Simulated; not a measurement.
The system is V wire along [111], 4 atoms a period.

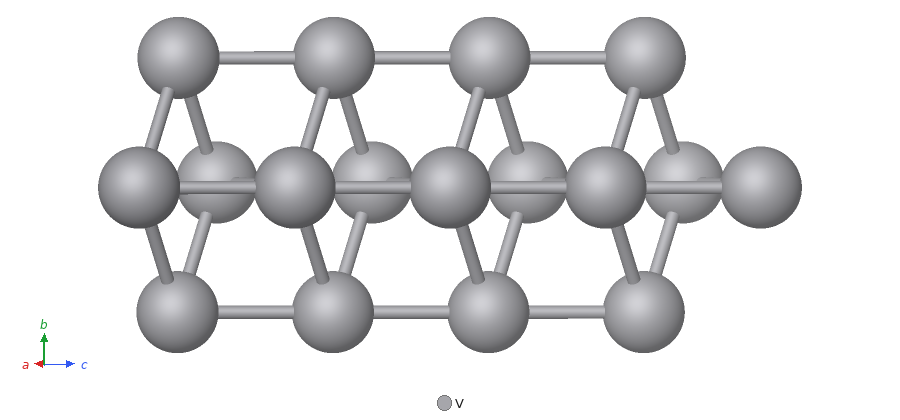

The structure (vanadium grey). 1×1×4 cells are drawn. Some periodic images of atoms are drawn too.

The cell holds 4 atoms: 4 V. Cell: a = 8.914 Å, b = 10.462 Å, c = 2.374 Å, α = 90.0°, β = 90.0°, γ = 90.0°. Vacuum lies along a and b. The structure's axis is c.

```xyz
4
Lattice="8.9140 0.0000 0.0000 0.0000 10.4620 0.0000 0.0000 0.0000 2.3744" Properties=species:S:1:pos:R:3
V     3.2596    5.1931    2.3651
V     4.3949    7.1446    0.7887
V     4.5193    3.3174    0.7942
V     5.6547    5.2689    1.5923
```

Computed with an electronic-structure code: DFT PBE, plane waves, PAW; bands of a perfect wire; PAW set soft_1. Settings: cutoff 420 eV, 1×1×34 k-mesh, smearing width 0.05 eV, PAW set soft 1. This run has no spin polarisation, although V can carry a moment.

Predict the electronic bands.

An even count of 52 valence electrons could fill 26 bands, but bands overlap in energy here, so the system is a metal. Of the bands kept, 4 cross the Fermi level on this path.

Electronic bands along the path, in eV, zero at the Fermi level:

```csv
point,band 24,band 25,band 26,band 27,band 28,band 29,band 30,band 31
Γ,-0.94,-0.87,-0.47,-0.09,0.01,0.31,0.81,0.93
Z,-0.90,0.39,0.69,0.89,1.23,1.31,1.50,1.65
```

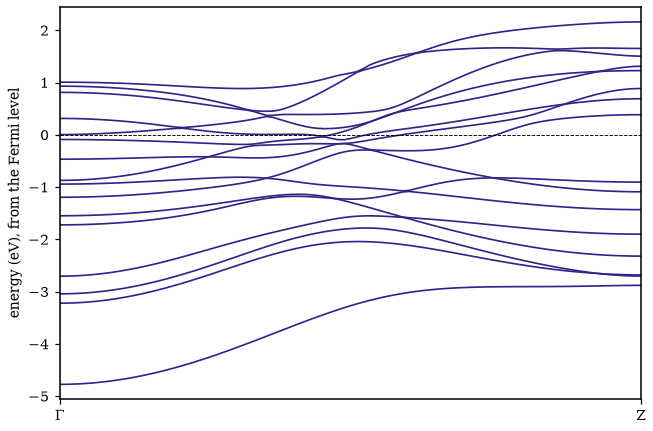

Electronic bands along the path.

Run time: 6.8 s on 4 threads of Arm Neoverse V2, shared host (SCF, bands and DOS, PBE, V, 4 atoms, k-mesh 1×1×34, cutoff 420 eV).

[Logs are printed without paths, hosts, clocks, repeated set-up lines and the standing remarks that a program may print on its own settings, such as how far it seeks lower states.]

[Hosts, paths, dates, database ids (printed as entryN), source tags and the programs' standing remarks are cut or masked in the printed files.]
